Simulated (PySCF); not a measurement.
```xyz
21

Sn    0.3825   -0.1420    0.0994
C     0.1683    0.1361    2.1900
C    -0.8206    0.9087    2.6485
H     0.8594   -0.3576    2.8824
H    -1.5182    1.4085    1.9672
H    -0.9717    1.0725    3.7227
C     2.2214    0.2993   -0.8594
C     3.0728    1.2049   -0.3714
H     2.4658   -0.2480   -1.7770
H     2.8708    1.7689    0.5466
H     4.0232    1.4311   -0.8706
O    -1.1115    0.9987   -0.5629
C    -1.3894    1.1073   -1.9263
H    -0.5430    1.5229   -2.5100
H    -2.2449    1.7916   -2.0656
H    -1.6647    0.1395   -2.3909
O    -0.0328   -1.9950   -0.4877
C    -1.2304   -2.6118   -0.1168
H    -1.4176   -2.5832    0.9755
H    -1.1918   -3.6743   -0.4136
H    -2.1147   -2.1622   -0.6096
```

Geometry: PBE0-D3(BJ)/def2-SVP; core potentials replace the inner electrons of Sn.

Method: PySCF 2.14.0, CAM-B3LYP/def2-SVPD, SCF density, gas phase, scalar-relativistic core potentials on the heavy atoms.

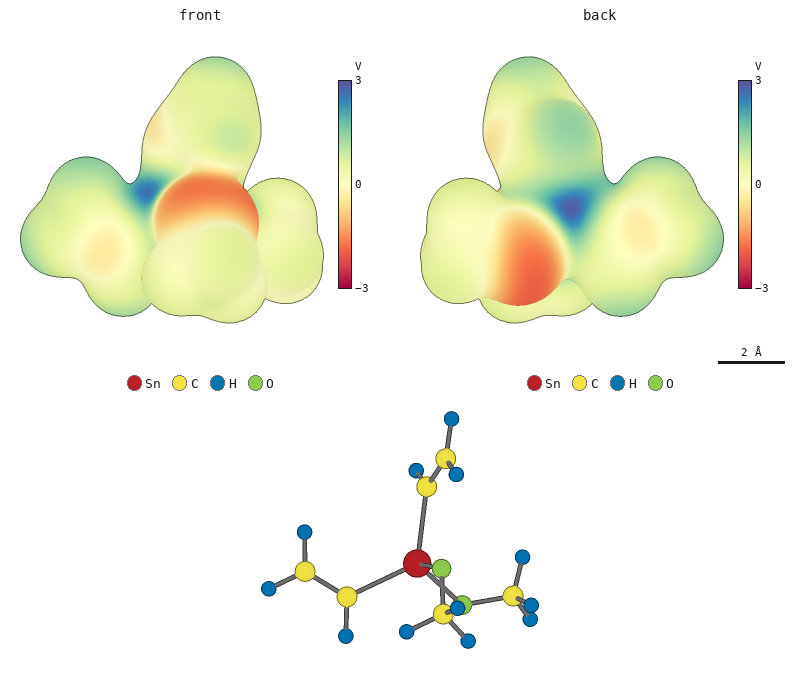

C6H12O2Sn (Sn(vinyl)2(OMe)2). The electrostatic potential painted on the density surface at 0.004 e/bohr³, seen from the front and from behind; red is negative and blue positive. The bare structure is drawn below in the same view.

**Where is the surface potential most negative and most positive?**

The most negative region (about −1.9 V) lies over O17, the most positive (about +2.5 V) over Sn1. O17 is a likely acceptor of a hydrogen bond.

**What dipole moment does the calculation give?**

Its dipole moment is 1.77 D.

Run time: the TDDFT CAM-B3LYP/def2-SVPD run behind this (21 atoms in its input) took 4.4 min (wall time) on one thread of Arm Neoverse V1, with a peak memory of 1.8 GiB. The host was shared, so the time is rough.
